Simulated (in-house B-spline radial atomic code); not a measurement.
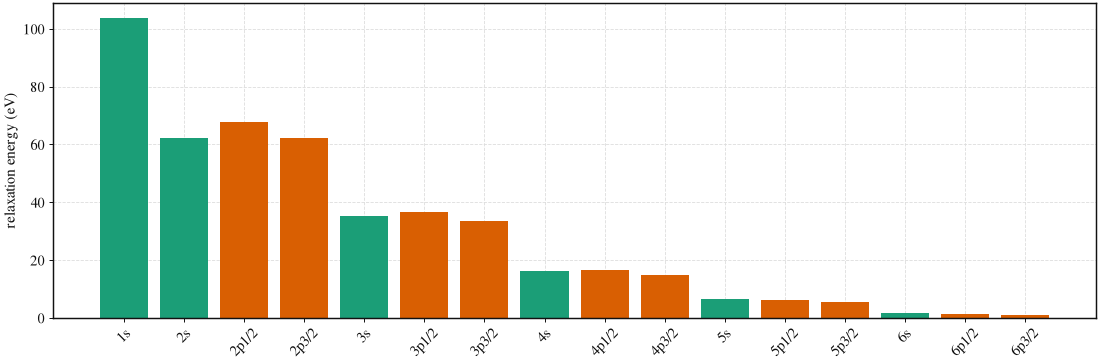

System: Pa²⁺ (Z = 91, 89 electrons), configuration [Rn] 5f2 6d1 (open shells shared over both j by 2j + 1). Method: Dirac-Hartree-Fock, average of configuration, Fermi nucleus, basis-set limit; computed with an in-house B-spline radial code. One electron is taken from each of the shells shown in turn, and the ion is relaxed; bars are coloured by l. The plot shows the relaxation energy, Koopmans' value −ε less the difference of self-consistent energies.

Which hole relaxes most, and what are the binding energies?

Among the shells shown the largest bar is that of 1s. 1s: −ε = 113.4 keV, relaxed 113.3 keV, relaxation 103.7 eV; 2s: −ε = 21.29 keV, relaxed 21.23 keV, relaxation 62.2 eV; 2p1/2: −ε = 20.50 keV, relaxed 20.43 keV, relaxation 67.9 eV; 2p3/2: −ε = 16.87 keV, relaxed 16.81 keV, relaxation 62.1 eV; 3s: −ε = 5447 eV, relaxed 5412 eV, relaxation 35.2 eV; 3p1/2: −ε = 5086 eV, relaxed 5050 eV, relaxation 36.8 eV; 3p3/2: −ε = 4244 eV, relaxed 4210 eV, relaxation 33.5 eV; 4s: −ε = 1432 eV, relaxed 1416 eV, relaxation 16.3 eV.

Timing: 17 timed runs behind this took 2.1 to 2.6 s of wall time each (median 2.1 s), on one thread (processor not recorded).
